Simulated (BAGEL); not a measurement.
# CHFGaN (SMILES N#[C][GaH][F]): HF/STO-3G (density fitting with qzvpp-jkfit)

What is the energy change on altering one bond length of CHFGaN at HF/STO-3G (density fitting with qzvpp-jkfit)? 

The results are computed with BAGEL 1.2.2.

4 further runs of the same task are left out: 4 that didn't finish.

### Step 1. The molecule

CHFGaN: 5 atoms, total charge 0, spin state singlet. As SMILES, `N#[C][GaH][F]`. The coordinates come from a PBE0-D4/def2-TZVP relaxation.

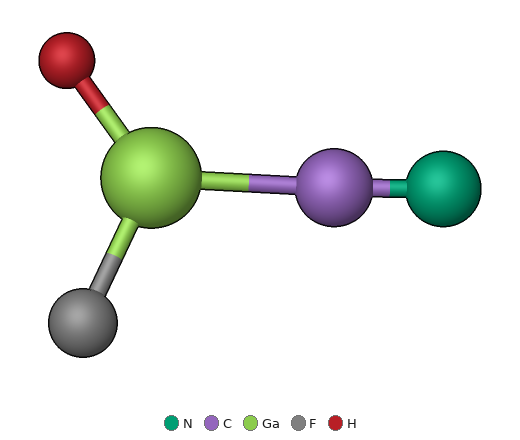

Viewed from a chosen angle; nitrogen teal, carbon purple, gallium green, fluorine grey, hydrogen red.

### Step 2. A single-point energy at HF/STO-3G (density fitting with qzvpp-jkfit)

Contents of input.json:

```json
{ "bagel" : [

{
  "title" : "molecule",
  "basis" : "sto-3g",
  "df_basis" : "qzvpp-jkfit",
  "angstrom" : true,
  "geometry" : [
    { "atom" : "N", "xyz" : [       1.214000,      -1.657200,       1.266000 ] },
    { "atom" : "C", "xyz" : [       0.641000,      -0.864700,       0.656300 ] },
    { "atom" : "Ga", "xyz" : [      -0.259700,       0.519000,      -0.345500 ] },
    { "atom" : "F", "xyz" : [      -1.724700,      -0.053500,      -1.092600 ] },
    { "atom" : "H", "xyz" : [       0.179200,       1.982700,      -0.525600 ] }
  ]
},

{ "title" : "hf" },

{ "title" : "print", "file" : "orbitals.molden", "orbitals" : true }

]}
```

The run is started by

```sh
BAGEL_NUM_THREADS=1 BAGEL input.json > input.out
```

Standard output:

```text
* using 1 threads per process

  ===============================================================
  ===============================================================

  *** Geometry ***

  { "atom" : "N", "xyz" : [      2.294128,     -3.131654,      2.392393 ] },
  { "atom" : "C", "xyz" : [      1.211314,     -1.634046,      1.240227 ] },
  { "atom" : "Ga", "xyz" : [     -0.490762,      0.980768,     -0.652900 ] },
  { "atom" : "F", "xyz" : [     -3.259211,     -0.101100,     -2.064715 ] },
  { "atom" : "H", "xyz" : [      0.338639,      3.746760,     -0.993240 ] },

  Number of auxiliary basis functions:      513

  Since a DF basis is specified, we compute 2- and 3-index integrals:
    o Being stored without compression. Storage requirement is 0.005 GB

  Number of basis functions:       34
  Number of electrons      :       54

    * METHOD: MOLECULE                             0.14

  *** RHF ***

  === Nuclear Repulsion ===
   224.0305036451

      * DIIS with orbital gradients will be used.

  === RHF iteration (sto-3g) ===
      0      -2090.47661556          0.02260745           0.02
      1      -2090.55349674          0.01931090           0.02
      2      -2090.64101391          0.00203189           0.02
      3      -2090.64313600          0.00066744           0.02
      4      -2090.64349603          0.00022695           0.02
      5      -2090.64356290          0.00010271           0.02
      6      -2090.64357909          0.00005195           0.02
      7      -2090.64358387          0.00003057           0.02
      8      -2090.64358613          0.00001335           0.02
      9      -2090.64358650          0.00000803           0.02
     10      -2090.64358655          0.00000389           0.02
     11      -2090.64358658          0.00000162           0.02
     12      -2090.64358658          0.00000062           0.02
     13      -2090.64358658          0.00000027           0.02
     14      -2090.64358658          0.00000013           0.02
     15      -2090.64358658          0.00000008           0.02
     16      -2090.64358658          0.00000006           0.02
     17      -2090.64358658          0.00000003           0.02
     18      -2090.64358658          0.00000002           0.02
     19      -2090.64358658          0.00000001           0.02
     20      -2090.64358658          0.00000001           0.02
    * SCF iteration converged.

    * Permanent dipole moment:
           (    0.325323,    -1.028375,     0.526940) a.u.

    * METHOD: HF                                   0.49

    * METHOD: PRINT                                0.00

  ===============================================================
```

Wall time 0.79 s (1 thread of Intel Xeon 6975P-C (Granite Rapids), shared host).

### Step 3. The distorted shape

Contents of input.json:

```json
{ "bagel": [

{
  "title": "molecule",
  "basis": "sto-3g",
  "df_basis": "qzvpp-jkfit",
  "angstrom": true,
  "geometry": [
    { "atom": "N", "xyz": [       1.148155,      -1.876790,       1.293019 ] },
    { "atom": "C", "xyz": [       0.575155,      -1.084290,       0.683319 ] },
    { "atom": "Ga", "xyz": [      -0.325545,       0.299410,      -0.318481 ] },
    { "atom": "F", "xyz": [      -1.790545,      -0.273090,      -1.065581 ] },
    { "atom": "H", "xyz": [       0.179200,       1.982700,      -0.525600 ] }
  ]
},

{ "title": "hf" },

{ "title": "print", "file": "orbitals.molden", "orbitals": true }

]}
```

The run is started by

```sh
BAGEL_NUM_THREADS=1 BAGEL input.json > input.out
```

Standard output:

```text
* using 1 threads per process

  ===============================================================
  ===============================================================

  *** Geometry ***

  { "atom" : "N", "xyz" : [      2.169698,     -3.546619,      2.443452 ] },
  { "atom" : "C", "xyz" : [      1.086885,     -2.049011,      1.291286 ] },
  { "atom" : "Ga", "xyz" : [     -0.615191,      0.565803,     -0.601842 ] },
  { "atom" : "F", "xyz" : [     -3.383640,     -0.516065,     -2.013656 ] },
  { "atom" : "H", "xyz" : [      0.338639,      3.746760,     -0.993240 ] },

  Number of auxiliary basis functions:      513

  Since a DF basis is specified, we compute 2- and 3-index integrals:
    o Being stored without compression. Storage requirement is 0.005 GB

  Number of basis functions:       34
  Number of electrons      :       54

    * METHOD: MOLECULE                             0.24

  *** RHF ***

  === Nuclear Repulsion ===
   222.4302195395

      * DIIS with orbital gradients will be used.

  === RHF iteration (sto-3g) ===
      0      -2090.44431511          0.02266425           0.03
      1      -2090.52016697          0.01945405           0.03
      2      -2090.60891035          0.00207116           0.03
      3      -2090.61123286          0.00069540           0.03
      4      -2090.61162782          0.00022932           0.03
      5      -2090.61169749          0.00010867           0.03
      6      -2090.61171640          0.00006047           0.03
      7      -2090.61172384          0.00003708           0.03
      8      -2090.61172773          0.00001776           0.03
      9      -2090.61172855          0.00001042           0.03
     10      -2090.61172866          0.00000573           0.03
     11      -2090.61172871          0.00000217           0.03
     12      -2090.61172872          0.00000079           0.03
     13      -2090.61172872          0.00000036           0.03
     14      -2090.61172872          0.00000019           0.03
     15      -2090.61172872          0.00000012           0.03
     16      -2090.61172872          0.00000009           0.03
     17      -2090.61172872          0.00000006           0.02
     18      -2090.61172872          0.00000004           0.02
     19      -2090.61172872          0.00000002           0.02
     20      -2090.61172872          0.00000001           0.02
     21      -2090.61172872          0.00000001           0.02
    * SCF iteration converged.

    * Permanent dipole moment:
           (    0.309575,    -1.055928,     0.525598) a.u.

    * METHOD: HF                                   0.70

    * METHOD: PRINT                                0.00

  ===============================================================
```

It took 1.1 s on 1 thread of Intel Xeon 6975P-C (Granite Rapids), shared host.

### Step 4. What came out

At HF/STO-3G (density fitting with qzvpp-jkfit):

| quantity | value |
| --- | --- |
| first shape: total energy | -2090.64359 Eh |
| first shape: dipole moment | 3.05 D |
| first shape: HOMO energy | -8.80 eV |
| first shape: LUMO energy | 3.84 eV |
| first shape: HOMO–LUMO gap | 12.64 eV |
| distorted shape: total energy | -2090.61173 Eh |
| distorted shape: dipole moment | 3.10 D |
| distorted shape: HOMO energy | -8.42 eV |
| distorted shape: LUMO energy | 3.95 eV |
| distorted shape: HOMO–LUMO gap | 12.37 eV |
| energy change with the Ga3–H5 bond stretched from 1.539 to 1.770 Å | 0.867 eV |

With the Ga3–H5 bond stretched from 1.539 to 1.770 Å the energy rises by 0.87 eV (20.0 kcal/mol). The first shape isn't relaxed at this level, so the change isn't measured from a minimum. The minimal basis adds a large error of its own.
